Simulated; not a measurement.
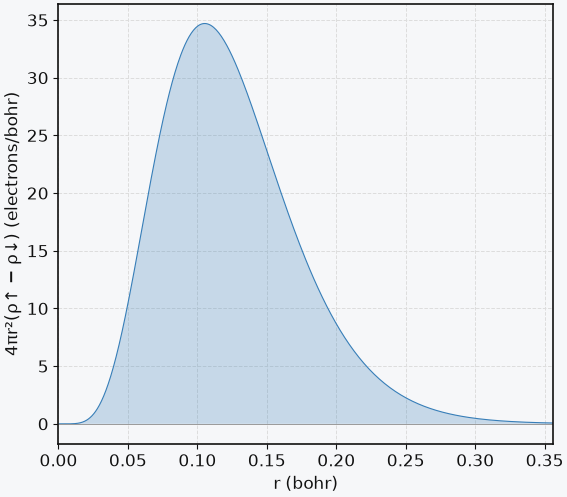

The Am⁷¹⁺ ion in the configuration [Ar] 3d6 (high spin). Computed with the in-house radial solver: scalar-relativistic Kohn-Sham, PBE, spin-polarised, spherical densities, point nucleus.

```
Z 95
configuration [Ar] 3d6 4s0 4p0 4d0
relativity scalar-relativistic
functional pbe,pbe
spin polarised
nucleus point
c 137.035999084
```

The plot shows the radial spin density.

Describe it and give its main numbers.

The curve integrates to 4 unpaired electrons, held by 3d (+4). Its largest value, 34.7 electrons/bohr, lies near r = 0.11 bohr. Regions of the opposite sign are negligible.

Cost: the run behind this took 0.16 s (wall time) on one thread (processor not recorded).
